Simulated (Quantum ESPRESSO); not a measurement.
# Si/GaP(110) interfaces, stepped through the in-plane cubic lattice constant, part 3 of 10

What law, if any, do the results for Si/GaP(110) interfaces follow against the in-plane cubic lattice constant?

Quantum ESPRESSO 7.5; plane-wave DFT, LDA, GBRV ultrasoft pseudopotentials.

So far. Step 2 (Variable-cell relaxation, 5.332 Å):  The last row is no step: it is a fresh SCF in the final cell with a new plane-wave basis, -0 meV from the row before.

## (5) Variable-cell relaxation, 5.332 Å

System of this step: GaP, held at a = 5.332 Å in the (110) plane. The structure is orthorhombic, space group Imm2 (No. 44). The conventional cell has a = 3.770 Å, b = 3.867 Å, c = 5.332 Å, α = 90.00°, β = 90.00°, γ = 90.00°. Nearest to Ga lie 4 P at 2.31 to 2.35 Å. Nearest to P lie 4 Ga at 2.31 to 2.35 Å. Farther neighbours are not listed.

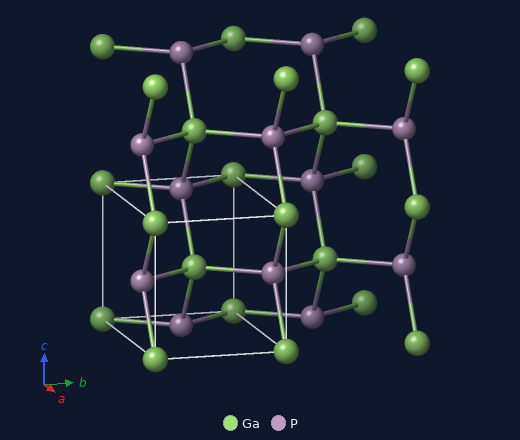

The cell of this step (gallium green, phosphorus pink). 1×2×2 cells are drawn. Some periodic images of atoms are drawn too.

Contents of m0.relax.in:

```
&control
  prefix = 'm0.relax'
  outdir = './out'
  pseudo_dir = './pseudo'
  nstep = 70
  forc_conv_thr = 0.0004
  calculation = 'vc-relax'
/
&system
  ibrav = 0
  nat = 4
  ntyp = 2
  ecutwfc = 48
  ecutrho = 240
  occupations = 'smearing'
  smearing = 'fd'
  degauss = 0.002
/
&electrons
  conv_thr = 1e-09
  mixing_beta = 0.4
  electron_maxstep = 120
/
&ions
/
&cell
  cell_dofree = 'z'
  press_conv_thr = 0.4
/
ATOMIC_SPECIES
  Ga  69.7230  ga_lda_v1.4.uspp.F.UPF
  P   30.9738  p_lda_v1.5.uspp.F.UPF
CELL_PARAMETERS angstrom
  5.33200000000000 0.00000000000000 0.00000000000000
  0.00000000000000 3.77029335728667 0.00000000000000
  0.00000000000000 0.00000000000000 3.86718989656894
ATOMIC_POSITIONS crystal
  Ga  0.000000000000 0.000000000000 0.000000000000
  P   0.250000000000 0.500000000000 0.000000000000
  Ga  0.500000000000 0.500000000000 0.500000000000
  P   0.750000000000 0.000000000000 0.500000000000
K_POINTS automatic
  3 4 4 0 0 0
```

On the command line:

```sh
> OMP_NUM_THREADS=1 mpirun -n 4 pw.x -nk 2 -in m0.relax.in > m0.relax.out
```

Log:

```text
[banner, memory and clock lines left out]
Program PWSCF v.7.5 starts

          URL

     Found identity + ( -0.5000 -0.5000 -0.5000) symmetry
     This is a supercell, fractional translations are disabled
     Message from routine setup:
     using ibrav=0 with symmetry is DISCOURAGED, use correct ibrav instead

     bravais-lattice index     =            0
     lattice parameter (alat)  =      10.0760  a.u.
     unit-cell volume          =     524.6351 (a.u.)^3
     number of atoms/cell      =            4
     number of atomic types    =            2
     number of electrons       =        48.00
     number of Kohn-Sham states=           29
     kinetic-energy cutoff     =      48.0000  Ry
     charge density cutoff     =     240.0000  Ry
     scf convergence threshold =      1.0E-09
     mixing beta               =       0.4000
     number of iterations used =            8  plain     mixing
     energy convergence thresh.=      1.0E-04
     force convergence thresh. =      4.0E-04
     press convergence thresh. =      4.0E-01
     Exchange-correlation=  SLA  PZ   NOGX NOGC
                           (   1   1   0   0   0   0   0)
     nstep                     =           70

     celldm(1)=  10.076020  celldm(2)=   0.000000  celldm(3)=   0.000000
     celldm(4)=   0.000000  celldm(5)=   0.000000  celldm(6)=   0.000000

     crystal axes: (cart. coord. in units of alat)
               a(1) = (   1.000000   0.000000   0.000000 )
               a(2) = (   0.000000   0.707107   0.000000 )
               a(3) = (   0.000000   0.000000   0.725279 )

     reciprocal axes: (cart. coord. in units 2 pi/alat)
               b(1) = (  1.000000  0.000000  0.000000 )
               b(2) = (  0.000000  1.414214  0.000000 )
               b(3) = (  0.000000  0.000000  1.378779 )

     PseudoPot. # 1 for Ga read from file:
     ./pseudo/ga_lda_v1.4.uspp.F.UPF
     Pseudo is Ultrasoft + core correction, Zval = 19.0
     Generated by new atomic code, or converted to UPF format
     Using radial grid of  871 points,  6 beta functions with:
                l(1) =   0
                l(2) =   0
                l(3) =   1
                l(4) =   1
                l(5) =   2
                l(6) =   2
     Q(r) pseudized with  8 coefficients,  rinner =    1.250   1.250   1.250
                                                       1.250   1.250

     PseudoPot. # 2 for P  read from file:
     ./pseudo/p_lda_v1.5.uspp.F.UPF
     Pseudo is Ultrasoft + core correction, Zval =  5.0
     Generated by new atomic code, or converted to UPF format
     Using radial grid of  903 points,  6 beta functions with:
                l(1) =   0
                l(2) =   0
                l(3) =   1
                l(4) =   1
                l(5) =   2
                l(6) =   2
     Q(r) pseudized with  8 coefficients,  rinner =    1.300   1.300   1.300
                                                       1.300   1.300

     atomic species   valence    mass     pseudopotential
     Ga               19.00    69.72300     Ga( 1.00)
     P                 5.00    30.97380     P ( 1.00)

      4 Sym. Ops. (no inversion) found

   Cartesian axes

     site n.     atom                  positions (alat units)
         1        Ga     tau(   1) = (   0.0000000   0.0000000   0.0000000  )
         2        P      tau(   2) = (   0.2500000   0.3535534   0.0000000  )
         3        Ga     tau(   3) = (   0.5000000   0.3535534   0.3626397  )
         4        P      tau(   4) = (   0.7500000   0.0000000   0.3626397  )

     number of k points=    18  Fermi-Dirac smearing, width (Ry)=  0.0020
                       cart. coord. in units 2pi/alat
        k(    1) = (   0.0000000   0.0000000   0.0000000), wk =   0.0416667
        k(    2) = (   0.0000000   0.0000000   0.3446947), wk =   0.0833333
        k(    3) = (   0.0000000   0.0000000  -0.6893895), wk =   0.0416667
        k(    4) = (   0.0000000   0.3535534   0.0000000), wk =   0.0833333
        k(    5) = (   0.0000000   0.3535534   0.3446947), wk =   0.1666667
        k(    6) = (   0.0000000   0.3535534  -0.6893895), wk =   0.0833333
        k(    7) = (   0.0000000  -0.7071068   0.0000000), wk =   0.0416667
        k(    8) = (   0.0000000  -0.7071068   0.3446947), wk =   0.0833333
        k(    9) = (   0.0000000  -0.7071068  -0.6893895), wk =   0.0416667
        k(   10) = (   0.3333333   0.0000000   0.0000000), wk =   0.0833333
        k(   11) = (   0.3333333   0.0000000   0.3446947), wk =   0.1666667
        k(   12) = (   0.3333333   0.0000000  -0.6893895), wk =   0.0833333
        k(   13) = (   0.3333333   0.3535534   0.0000000), wk =   0.1666667
        k(   14) = (   0.3333333   0.3535534   0.3446947), wk =   0.3333333
        k(   15) = (   0.3333333   0.3535534  -0.6893895), wk =   0.1666667
        k(   16) = (   0.3333333  -0.7071068   0.0000000), wk =   0.0833333
        k(   17) = (   0.3333333  -0.7071068   0.3446947), wk =   0.1666667
        k(   18) = (   0.3333333  -0.7071068  -0.6893895), wk =   0.0833333

     Dense  grid:    32955 G-vectors     FFT dimensions: (  50,  36,  40)

     Smooth grid:    23607 G-vectors     FFT dimensions: (  45,  32,  36)

     Initial potential from superposition of free atoms

     starting charge      45.9997, renormalised to      48.0000
     Starting wfcs are   32 randomized atomic wfcs

     per-process dynamical memory:    44.0 Mb

     Self-consistent Calculation

     iteration #  1     ecut=    48.00 Ry     beta= 0.40
     Davidson diagonalization with overlap
     ethr =  1.00E-02,  avg # of iterations =  3.7

     total energy              =    -855.41091766 Ry
     estimated scf accuracy    <      14.23044137 Ry

     iteration #  2     ecut=    48.00 Ry     beta= 0.40
     Davidson diagonalization with overlap
     ethr =  1.00E-02,  avg # of iterations =  3.0

     total energy              =    -861.05796884 Ry
     estimated scf accuracy    <       1.88492031 Ry

     iteration #  3     ecut=    48.00 Ry     beta= 0.40
     Davidson diagonalization with overlap
     ethr =  3.93E-03,  avg # of iterations =  2.0

     total energy              =    -861.12379264 Ry
     estimated scf accuracy    <       0.20575226 Ry

     iteration #  4     ecut=    48.00 Ry     beta= 0.40
     Davidson diagonalization with overlap
     ethr =  4.29E-04,  avg # of iterations =  2.0

     total energy              =    -861.18212940 Ry
     estimated scf accuracy    <       0.00519984 Ry

     iteration #  5     ecut=    48.00 Ry     beta= 0.40
     Davidson diagonalization with overlap
     ethr =  1.08E-05,  avg # of iterations =  6.2
[...]
iteration # 12     ecut=    48.00 Ry     beta= 0.40
     Davidson diagonalization with overlap
     ethr =  6.46E-13,  avg # of iterations =  2.6

     total energy              =    -861.18320484 Ry
     estimated scf accuracy    <          2.4E-11 Ry

     iteration # 13     ecut=    48.00 Ry     beta= 0.40
     Davidson diagonalization with overlap
     ethr =  1.00E-13,  avg # of iterations =  2.7

     End of self-consistent calculation

          k = 0.0000 0.0000 0.0000 (  2929 PWs)   bands (ev):

   -85.6592 -85.6592 -85.6528 -85.6527 -85.6523 -85.6521  -6.7230  -6.5924
    -6.5917  -6.5872  -6.5234  -6.5177  -6.5125  -6.4780  -6.4730  -6.4466
    -4.7634  -1.4957   1.0816   5.0753   5.3280   8.0245   8.1521   8.1908
     9.3717   9.7731  10.0846  11.7807  11.8935

          k = 0.0000 0.0000 0.3467 (  2922 PWs)   bands (ev):

   -85.6591 -85.6590 -85.6528 -85.6527 -85.6522 -85.6521  -6.7045  -6.6285
    -6.5809  -6.5721  -6.5359  -6.5281  -6.5033  -6.4757  -6.4756  -6.4573
    -4.2147  -1.5809   1.2888   3.8422   5.2100   5.7709   6.6323   7.8820
    10.2039  11.3583  12.4381  12.5205  12.5632

          k = 0.0000 0.0000-0.6933 (  2916 PWs)   bands (ev):

   -85.6590 -85.6590 -85.6528 -85.6528 -85.6521 -85.6521  -6.6750  -6.6750
    -6.5559  -6.5559  -6.5541  -6.5541  -6.4787  -6.4787  -6.4730  -6.4730
    -2.7920  -2.7920   2.5077   2.5077   4.4756   4.4756   6.8707   6.8707
    11.2983  11.2983  13.9019  13.9020  14.0019

          k = 0.0000 0.3536 0.0000 (  2940 PWs)   bands (ev):

   -85.6592 -85.6591 -85.6528 -85.6527 -85.6523 -85.6522  -6.7059  -6.6328
    -6.5794  -6.5706  -6.5403  -6.5233  -6.5018  -6.4770  -6.4744  -6.4587
    -4.1877  -1.5115   1.2981   3.9190   5.3188   5.5426   6.7155   7.7299
     9.8911  11.0489  12.3186  12.3251  13.0326

          k = 0.0000 0.3536 0.3467 (  2927 PWs)   bands (ev):

   -85.6591 -85.6591 -85.6528 -85.6528 -85.6522 -85.6521  -6.7015  -6.6693
    -6.5543  -6.5511  -6.5461  -6.5219  -6.4959  -6.4940  -6.4640  -6.4637
    -3.6628  -1.4078   1.2694   4.2700   4.3367   4.4228   6.3104   6.3335
    10.1341  11.7741  12.6401  13.0527  14.0235

          k = 0.0000 0.3536-0.6933 (  2930 PWs)   bands (ev):

   -85.6591 -85.6591 -85.6529 -85.6529 -85.6521 -85.6521  -6.7004  -6.7004
    -6.5386  -6.5386  -6.5294  -6.5294  -6.5008  -6.5008  -6.4599  -6.4599
    -2.3118  -2.3118   2.0818   2.0818   4.8441   4.8441   5.4406   5.4406
    10.8444  10.8444  11.5476  11.5476  14.7927

          k = 0.0000-0.7071 0.0000 (  2936 PWs)   bands (ev):

   -85.6592 -85.6592 -85.6527 -85.6527 -85.6523 -85.6522  -6.6808  -6.6808
    -6.5564  -6.5564  -6.5507  -6.5507  -6.4757  -6.4757  -6.4751  -6.4751
    -2.7016  -2.7016   2.5278   2.5278   4.5155   4.5155   6.6973   6.6973
    11.0312  11.0313  13.7761  13.7761  13.8795

          k = 0.0000-0.7071 0.3467 (  2914 PWs)   bands (ev):

   -85.6590 -85.6590 -85.6527 -85.6527 -85.6522 -85.6522  -6.7033  -6.7033
    -6.5383  -6.5383  -6.5291  -6.5291  -6.5008  -6.5008  -6.4586  -6.4586
    -2.2518  -2.2518   2.0502   2.0502   4.8588   4.8588   5.4281   5.4281
    10.7996  10.7996  11.4313  11.4313  14.3881

          k = 0.0000-0.7071-0.6933 (  2924 PWs)   bands (ev):

   -85.6589 -85.6589 -85.6529 -85.6529 -85.6521 -85.6521  -6.7247  -6.7247
    -6.5182  -6.5182  -6.5142  -6.5142  -6.5130  -6.5130  -6.4515  -6.4515
    -1.5427  -1.5427   1.0170   1.0170   5.2628   5.2628   5.2753   5.2753
     9.5394   9.5395   9.7750   9.7750  18.8268

          k = 0.3333 0.0000 0.0000 (  2910 PWs)   bands (ev):

   -85.6592 -85.6589 -85.6527 -85.6526 -85.6522 -85.6522  -6.6963  -6.6311
    -6.5745  -6.5728  -6.5372  -6.5332  -6.5107  -6.4876  -6.4664  -6.4532
    -4.2516  -2.8535   2.9676   5.5702   5.8145   5.8568   6.8991   7.1127
     9.5773  10.7034  10.8686  12.0230  13.4467

          k = 0.3333 0.0000 0.3467 (  2924 PWs)   bands (ev):

   -85.6592 -85.6591 -85.6528 -85.6528 -85.6521 -85.6521  -6.6878  -6.6492
    -6.5715  -6.5701  -6.5496  -6.5459  -6.4944  -6.4798  -6.4677  -6.4578
    -3.7454  -2.5288   1.9579   3.5205   5.1885   6.1852   7.2036   7.3300
    10.3948  10.6930  12.5949  12.8426  13.0978

          k = 0.3333 0.0000-0.6933 (  2928 PWs)   bands (ev):

   -85.6591 -85.6591 -85.6529 -85.6529 -85.6521 -85.6521  -6.6804  -6.6804
    -6.5618  -6.5618  -6.5598  -6.5598  -6.4734  -6.4734  -6.4654  -6.4654
    -2.6235  -2.6235   1.3669   1.3670   6.3136   6.3136   6.9446   6.9446
    10.4392  10.4392  12.6960  12.6960  12.9964

          k = 0.3333 0.3536 0.0000 (  2912 PWs)   bands (ev):

   -85.6592 -85.6590 -85.6527 -85.6526 -85.6522 -85.6521  -6.6901  -6.6532
    -6.5697  -6.5696  -6.5525  -6.5425  -6.4927  -6.4784  -6.4687  -6.4586
    -3.7167  -2.4888   2.0481   3.6449   5.1837   5.9654   7.0154   7.2856
    10.2414  10.4317  12.6908  12.9600  13.0965

          k = 0.3333 0.3536 0.3467 (  2936 PWs)   bands (ev):

   -85.6592 -85.6591 -85.6528 -85.6528 -85.6522 -85.6521  -6.6895  -6.6702
    -6.5612  -6.5539  -6.5535  -6.5375  -6.4871  -6.4840  -6.4682  -6.4675
    -3.2291  -2.1544   1.8682   3.2326   4.0197   5.1312   6.1389   6.9097
    11.3460  11.7719  12.4532  13.4128  13.4807

          k = 0.3333 0.3536-0.6933 (  2934 PWs)   bands (ev):

   -85.6591 -85.6591 -85.6529 -85.6529 -85.6522 -85.6522  -6.6928  -6.6928
    -6.5508  -6.5508  -6.5376  -6.5376  -6.4872  -6.4871  -6.4656  -6.4656
    -2.1631  -2.1630   1.5398   1.5398   4.6645   4.6645   6.0599   6.0599
    10.7358  10.7358  13.3467  13.3467  14.5373

          k = 0.3333-0.7071 0.0000 (  2934 PWs)   bands (ev):

   -85.6592 -85.6592 -85.6527 -85.6527 -85.6523 -85.6523  -6.6873  -6.6873
    -6.5595  -6.5595  -6.5593  -6.5593  -6.4697  -6.4697  -6.4670  -6.4670
    -2.5321  -2.5321   1.4109   1.4109   6.2972   6.2972   6.7712   6.7713
    10.1977  10.1977  12.6341  12.6341  12.8351

          k = 0.3333-0.7071 0.3467 (  2938 PWs)   bands (ev):

   -85.6592 -85.6592 -85.6528 -85.6528 -85.6522 -85.6522  -6.6964  -6.6964
    -6.5500  -6.5500  -6.5377  -6.5377  -6.4868  -6.4868  -6.4638  -6.4638
    -2.1032  -2.1032   1.5444   1.5444   4.6217   4.6217   6.0194   6.0194
    10.7045  10.7046  13.2267  13.2267  14.4742

          k = 0.3333-0.7071-0.6933 (  2936 PWs)   bands (ev):

   -85.6592 -85.6592 -85.6529 -85.6529 -85.6521 -85.6521  -6.7088  -6.7088
    -6.5376  -6.5376  -6.5199  -6.5199  -6.4981  -6.4981  -6.4624  -6.4624
    -1.4546  -1.4546   1.1832   1.1832   4.4982   4.4982   4.5895   4.5895
    11.5020  11.5020  11.7561  11.7561  15.7643

     the Fermi energy is     8.7395 ev

!    total energy              =    -861.18320484 Ry
     estimated scf accuracy    <          8.3E-12 Ry
     smearing contrib. (-TS)   =      -0.00000000 Ry
     internal energy E=F+TS    =    -861.18320484 Ry

     The total energy is F=E-TS. E is the sum of the following terms:
     one-electron contribution =    -783.47312744 Ry
     hartree contribution      =     408.80576812 Ry
     xc contribution           =    -107.48587853 Ry
     ewald contribution        =    -379.02996699 Ry

     convergence has been achieved in  13 iterations

     Forces acting on atoms (cartesian axes, Ry/au):

     atom    1 type  1   force =     0.00012289    0.00000000    0.00000000
     atom    2 type  2   force =    -0.00012224    0.00000000    0.00000000
     atom    3 type  1   force =     0.00012150    0.00000000    0.00000000
     atom    4 type  2   force =    -0.00012215    0.00000000    0.00000000

     Total force =     0.000244     Total SCF correction =     0.000002

     Computing stress (Cartesian axis) and pressure

          total   stress  (Ry/bohr**3)                   (kbar)     P=       12.20
   0.00006367   0.00000000   0.00000000            9.37        0.00        0.00
   0.00000000   0.00018920   0.00000000            0.00       27.83        0.00
   0.00000000   0.00000000  -0.00000400            0.00        0.00       -0.59

     XML data file, charge density, pseudopotentials, collected wavefunctions

                                        0.00s GPU  (    2171 calls)
```

Wall time 42 s (4 MPI ranks of Arm Neoverse V1, shared host); peak memory 0.34 GiB; 2.8 min of CPU time.

Step by step:

```csv
step,energy less that of the first step (eV),largest force (eV/Å),volume (Å³)
1,0.0000,0.2163,77.74
2,-0.0047,0.1016,77.51
3,-0.0060,0.0106,77.30
4,-0.0060,0.0032,77.30
5,-0.0053,0.0032,77.30
```

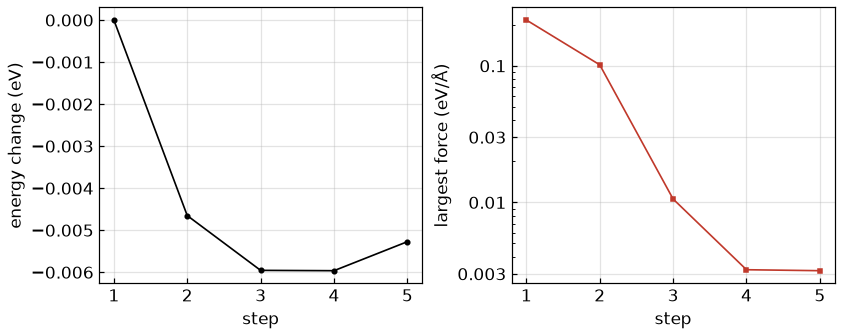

Energy and largest force along the relaxation.

```csv
cell as run,before,after,change
a (Å),5.332,5.332,+0.0 %
b (Å),3.770,3.770,-0.0 %
c (Å),3.867,3.845,-0.6 %
volume (Å³/atom),19.44,19.33,-0.6 %
```

Final coordinates:

```xyz
4
Lattice="5.3320 0.0000 0.0000 0.0000 3.7703 0.0000 0.0000 0.0000 3.8453" Properties=species:S:1:pos:R:3 pbc="T T T"
Ga   -0.0082    0.0000    0.0000
P     1.3412    1.8851    0.0000
Ga    2.6578    1.8851    1.9226
P     4.0072    0.0000    1.9226
```

 The last row is no step: it is a fresh SCF in the final cell with a new plane-wave basis, +1 meV from the row before.

This step gave:

| Item | Value |
| --- | --- |
| free energy | -11716.9944 eV |
| Fermi energy | 8.739 eV |

[end of part 3 of 10]

[Logs are printed without paths, hosts, clocks, repeated set-up lines and the standing remarks that a program may print on its own settings, such as how far it seeks lower states.]

[Hosts, paths, dates, database ids (printed as entryN), source tags and the programs' standing remarks are cut or masked in the printed files.]

[Maps of the electrostatic potential energy from the unnamed code leave out the sawtooth potential of an applied field or a dipole correction, so their vacuum need not be flat; planar profiles and work functions include it.]
